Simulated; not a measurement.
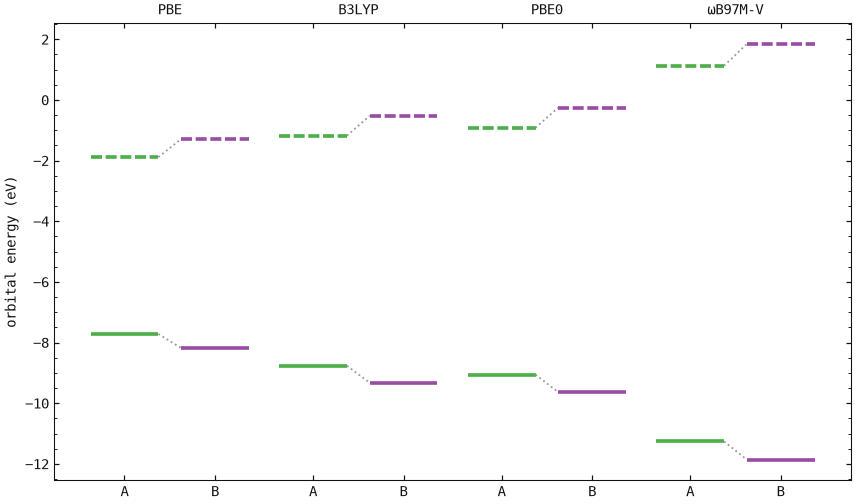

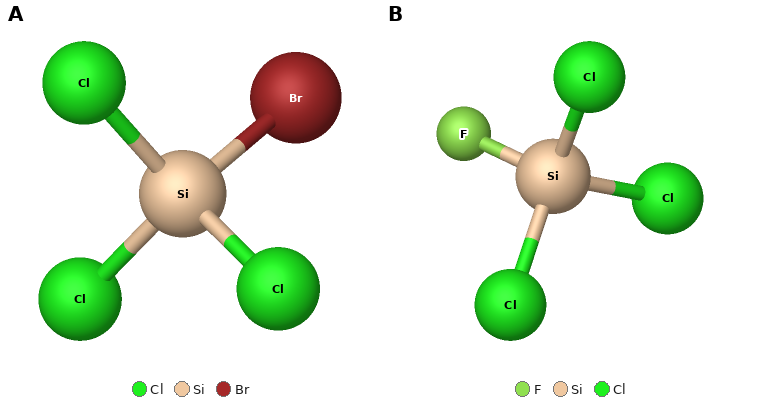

One change: A, SiBrCl₃ (SMILES Cl[Si](Cl)(Cl)Br), becomes B, SiCl₃F (SMILES F[Si](Cl)(Cl)Cl). Br on Si is replaced by F. HOMO (solid) and LUMO (dashed) computed in def2-TZVPP at PBE0-D4/def2-TZVP geometries, both minima by their frequencies, gas phase. Empty levels above zero depend strongly on the basis.

> What does the change do to HOMO and LUMO?

PBE: the HOMO falls by 0.46 eV, the LUMO rises by 0.59 eV, and the separation goes from 5.83 to 6.89 eV. B3LYP: the HOMO falls by 0.56 eV, the LUMO rises by 0.66 eV, and the separation goes from 7.59 to 8.80 eV. PBE0: the HOMO falls by 0.57 eV, the LUMO rises by 0.66 eV, and the separation goes from 8.14 to 9.37 eV. ωB97M-V: the HOMO falls by 0.60 eV, the LUMO rises by 0.71 eV, and the separation goes from 12.39 to 13.70 eV.

> Do the functionals agree on the effect?

They agree on the direction for both levels; the HOMO shift lies between −0.60 and −0.46 eV and the LUMO shift between 0.59 and 0.71 eV, while the separations themselves differ by up to 6.8 eV between functionals.
